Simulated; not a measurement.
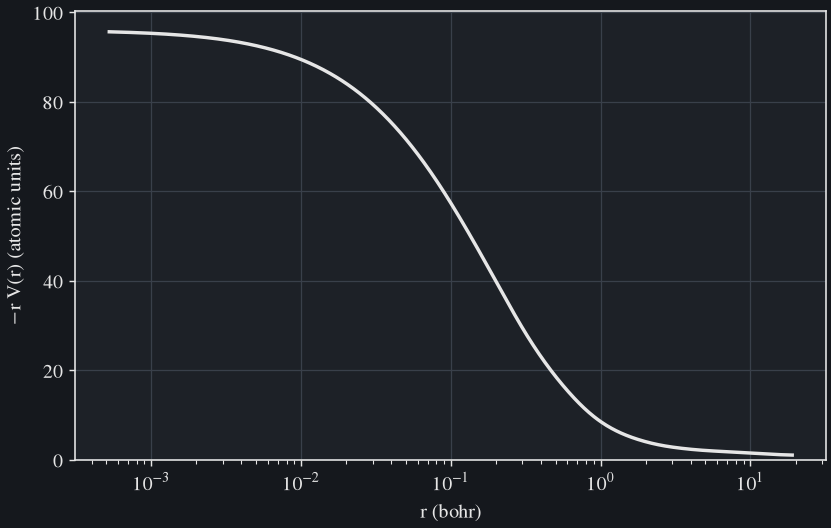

System: Cm⁺ (Z = 96, 95 electrons), configuration [Xe] 4f14 5d10 5f7 6s2 6p4 6f2 7s2 (high spin). Method: scalar-relativistic Kohn-Sham, LDA (Slater exchange, VWN5 correlation), spin-polarised, spherical densities, finite nucleus; computed with the in-house radial solver.

```
Z 96
configuration [Hg] 5f7 6p4 7s2 6f2 6d0 7p0
relativity scalar-relativistic
functional lda,vwn5
spin polarised
nucleus finite rms 5.8153 fm
c 137.035999084
```

The run was one of a batch (task.json lists them), launched with:
```bash
python run_ks.py task.json out
```

The plot shows the screened charge −r V(r) of the Kohn-Sham potential of spin up.

Describe it and give its main numbers.

Close to the nucleus it reaches 95.6, near the nuclear charge 96; inside the finite nucleus, left of the plot, it would fall to zero. It falls through 48.5, midway between the nuclear and the ionic charge, at r = 0.14 bohr, and stands at 1.08 at the end of the plot (r = 19 bohr); the net charge is +1. The exact potential would level off one unit above the net charge.

The run behind this took 0.48 s on one thread of Arm Neoverse N1. The host was shared with other jobs, which can slow a run.
